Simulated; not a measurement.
## AlN, rock salt: band edges under a change of volume

How fast do the gaps move when the cell is scaled evenly? The geometries come from the semilocal relaxation. The symmetry of the cell is held, so distortions that would lower it, which this phase may prefer, aren't tested.

Calculated with an electronic-structure code, HSE06, PAW files of the set soft_1, cutoff 600 eV, Fermi–Dirac smearing 0.02 eV, k-mesh 8×8×8, no spin polarisation, no spin-orbit coupling.

Reference cell, relaxed at zero pressure with PBEsol (Fm-3m): a = 2.8599 Å, b = 2.8599 Å, c = 2.8599 Å, α = 60.00°, β = 60.00°, γ = 60.00°.

```csv
atom,x,y,z
Al,0.0000,0.0000,0.0000
N,0.5000,0.5000,0.5000
```

Levels are read on the k-mesh and along lines from Γ to X = (0.5, 0, 0.5), L = (0.5, 0.5, 0.5), K = (0.375, 0.375, 0.75) and W = (0.5, 0.25, 0.75) in the reciprocal basis of this cell (the letters only name these points), and count from the highest filled level.

```csv
ln(V/V0),gap (eV),direct gap at Γ (eV),lowest empty at X (eV)
−0.0619,6.450,8.186,6.450
−0.0408,6.468,7.841,6.468
−0.0202,6.244,7.509,6.244
0.0000,6.028,7.189,6.028
0.0198,5.820,6.881,5.820
0.0583,5.425,6.299,5.425
```

**Question.** Fit the direct gap at Γ and give it at ln(V/V0) = 0.0392, a row left out above.

A straight line through the 6 rows: the means are −0.007467 for ln(V/V0) and 7.3175 for the level, Σ(Δx)² = 0.009361 and ΣΔxΔy = −0.147, so the slope is −0.147/0.009361 = −15.705 and the intercept 7.3175 − (−15.705)(−0.007467) = 7.2002.

The slope is the volume deformation potential of this gap, −15.70 eV, as a mean over the range. The line gives 6.585 eV. The run itself gives 6.585 eV, so the estimate misses by 0.000 eV; the fitted rows themselves lie up to 0.014 eV off the law.

The gap lies below the direct one at Γ in every row.

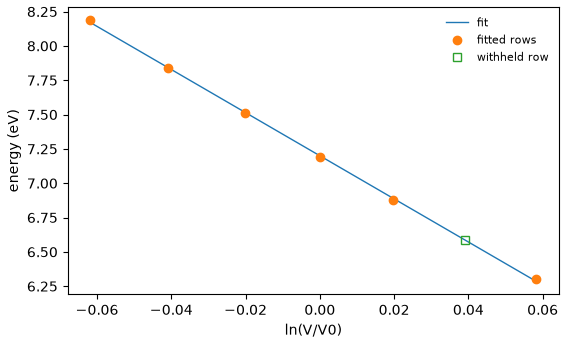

The fitted law, the rows behind it and the withheld row.

Wall times in the study that this comes from, which may hold more runs than are used here (AlN, 2 atoms, cutoff 600 eV), all on 8 threads of Arm Neoverse V1, shared host:

| run | level | k-mesh | runs | wall time |
| --- | --- | --- | --- | --- |
| cell relaxation | PBEsol | 12×12×12 | 1 | 1.8 s |
| relaxation of atoms and bands | PBEsol | 12×12×12 | 7 | 0.82 to 1 s each |
| SCF and bands | HSE06 | 8×8×8 | 7 | 1.8 to 2.1 min each |

[Logs are printed without paths, hosts, clocks, repeated set-up lines and the standing remarks that a program may print on its own settings, such as how far it seeks lower states.]
